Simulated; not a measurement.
**C2H4AlCl (SMILES C=[CH][AlH][Cl]): density, localisation and related maps**

Input file:

```
crystal:
  periodic: [false, false, false]
  atoms:
    - { symbol: C, position_ang: [-0.3252, 1.2983, -0.2954] }
    - { symbol: C, position_ang: [0.4298, 0.5016, 0.3412] }
    - { symbol: Al, position_ang: [0.1916, -1.4517, 0.181] }
    - { symbol: Cl, position_ang: [-1.3033, -2.2939, -1.0728] }
    - { symbol: H, position_ang: [-1.1725, 0.9656, -0.9574] }
    - { symbol: H, position_ang: [-0.2357, 2.4307, -0.2092] }
    - { symbol: H, position_ang: [1.255, 0.897, 0.9734] }
    - { symbol: H, position_ang: [1.2524, -2.4048, 0.9835] }
basis:
  gaussian: { orbitals: def2-SVP }
hamiltonian:
  xc: pbe
  dispersion: d4
relax:
  f_tol: 0.015
  max_steps: 40
output:
  orbitals: {}
```

Run with:

```sh
dft run input.yaml --threads 1 --pin off --max-ram 2048MiB --backend cpu --events-out ev --progress --plain --runs-dir out
```

The fields are those of the relaxed geometry.

The calculation used an electronic-structure code, RKS PBE-D4/def2-SVP.

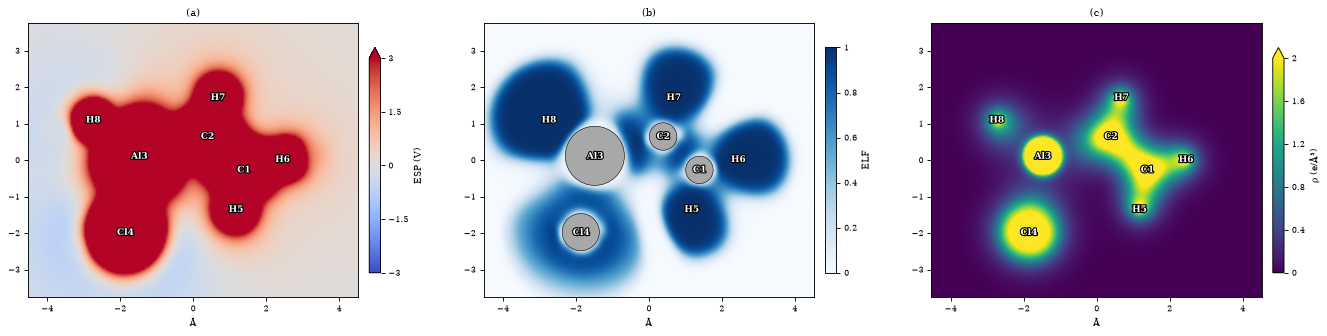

Figure 1. (a) molecular electrostatic potential; (b) electron localisation function; (c) electron density on the molecular plane. Grey discs cover the atomic cores in the ELF map.

### What do the fields say about this system?

The section cuts through C, Al, Cl and H sites.
C–C (1.35 Å): ρ at the midpoint is about 2.2 e/Å³; the ELF peaks at about 0.90 between the atoms (a covalent bond).
C–Al (1.95 Å): ρ at the midpoint is about 0.72 e/Å³; the ELF peaks at about 1 between the atoms; a polar covalent bond.
Al–Cl (2.13 Å): ρ at the midpoint is about 0.66 e/Å³; the ELF peaks at about 0.85 in the valence shell of Cl, 0.9 Å from its nucleus, and is about 0.80 at the midpoint.
C–H (1.11 Å): ρ is about 1.9 e/Å³ halfway; the ELF climbs to about 1 towards the hydrogen, as it does in any bond to H: an ordinary covalent bond to hydrogen.
Al–H (1.59 Å): ρ is about 0.53 e/Å³ halfway; the ELF climbs to about 1 towards the hydrogen.
The ELF also peaks beside Cl4, away from the bonds: lone-pair regions.
In this plane, outside the dense part of the molecule, the potential is most negative (−0.7 V) near Cl4.

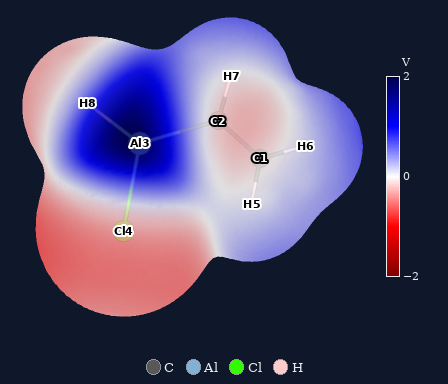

Figure 2. The electrostatic potential painted on the density surface at 0.001 e/bohr³, seen across its widest extent; red is negative and blue positive.

### Where is the surface potential most negative and most positive?

The most negative region (about −0.6 V) lies over Cl4, the most positive (about +1.9 V) over Al3.

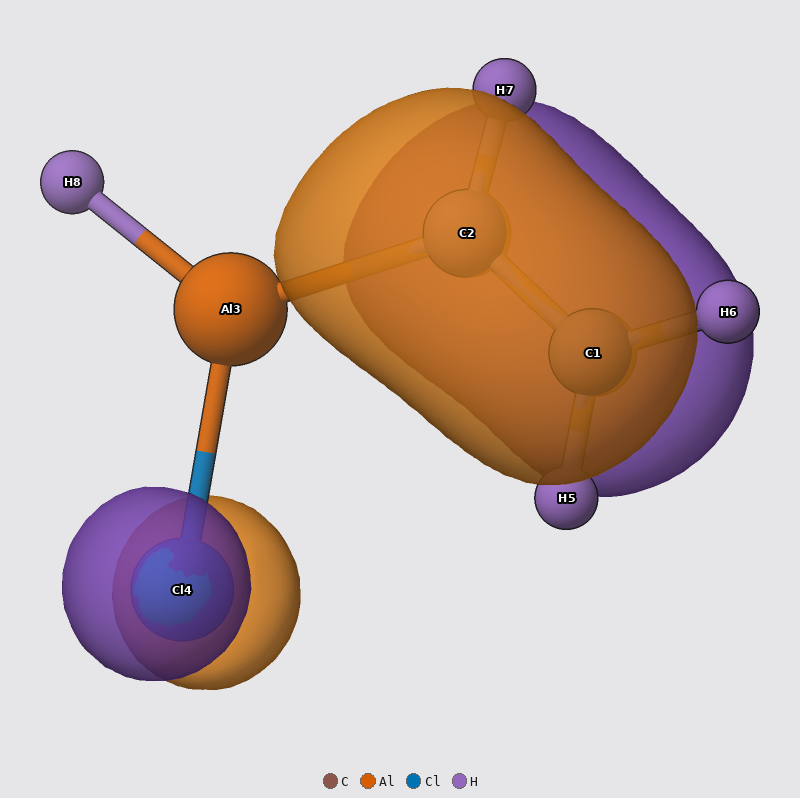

Figure 3. The HOMO−1 at ±0.1 Å⁻³ᐟ² (orange and purple are the two phases), seen at a tilt.

### What is the character of this orbital?

By Hirshfeld shares it lies mainly on C2 (about 40 %), C1 (about 40 %) and Cl4 (about 10 %); it changes sign across the molecular plane (π type); π-bonding across C1–C2. Its energy is −7.03 eV.

Run time: the PBE-D4/def2-SVP relaxation behind this (8 atoms in its input) took 25 s on one thread of Arm Neoverse V2, with a peak memory of 0.12 GiB. The host was shared with other jobs. The program was a development build.
